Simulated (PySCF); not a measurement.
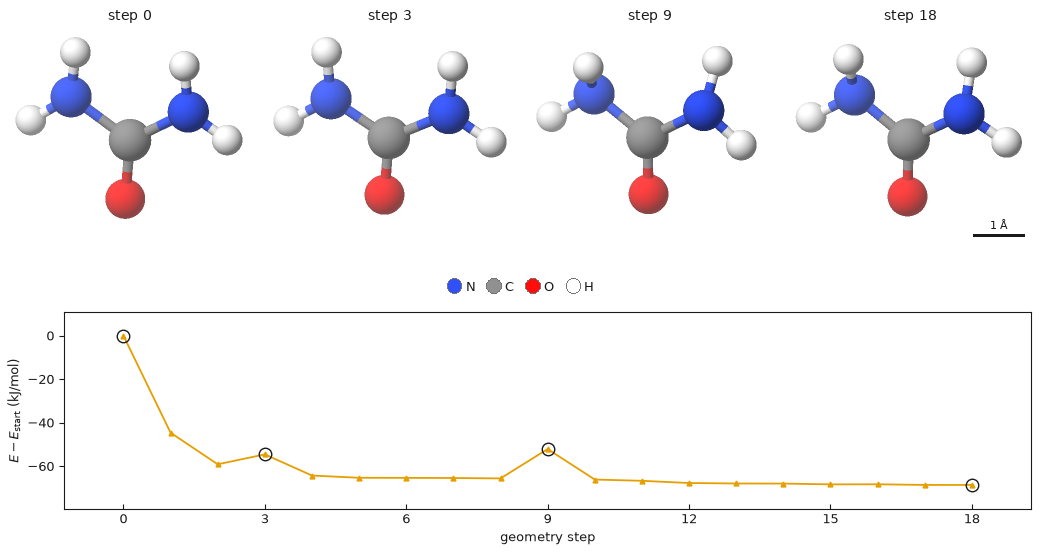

Frames of a relaxation of CH4N2O, marked on the history of the run. A ball-and-stick model, seen at a tilt.

The start comes from MMFF94s. Its atoms were then displaced at random by about 0.03 Å.

The calculation used PySCF 2.14.0, density-fitted response routines, PBE0-D3(BJ)/def2-SVP geometry optimisation, gas phase. 

Q: What happens along the run?

A: The energy falls by 68.6 kJ/mol in 18 geometry steps. The largest move after the best rigid fit is that of an H atom, 0.29 Å. By element the largest moves are H 0.29 Å, N 0.14 Å, O 0.09 Å, C 0.04 Å. Some distances before and after: C–O 1.281 → 1.212 Å, H–N 0.944 → 1.012 Å, C–N 1.436 → 1.379 Å, H–N 0.966 → 1.012 Å. Bond angles that change, for instance: H–N–H 129.9° → 115.0°, H–N–H 128.7° → 115.3°, N–C–O 118.1° → 123.0°. From step 0 to 3: an H atom moves most (0.17 Å), energy −54.6 kJ/mol. From step 3 to 9: an H atom moves most (0.43 Å), energy +2.45 kJ/mol. From step 9 to 18: an H atom moves most (0.18 Å), energy −16.5 kJ/mol.

Cost: the PBE0-D3(BJ)/def2-SVP geometry optimisation behind this (8 atoms in its input) needed 31 s (wall time) on one thread of Arm Neoverse V1, with a peak memory of 0.32 GiB. The host was shared with other jobs.
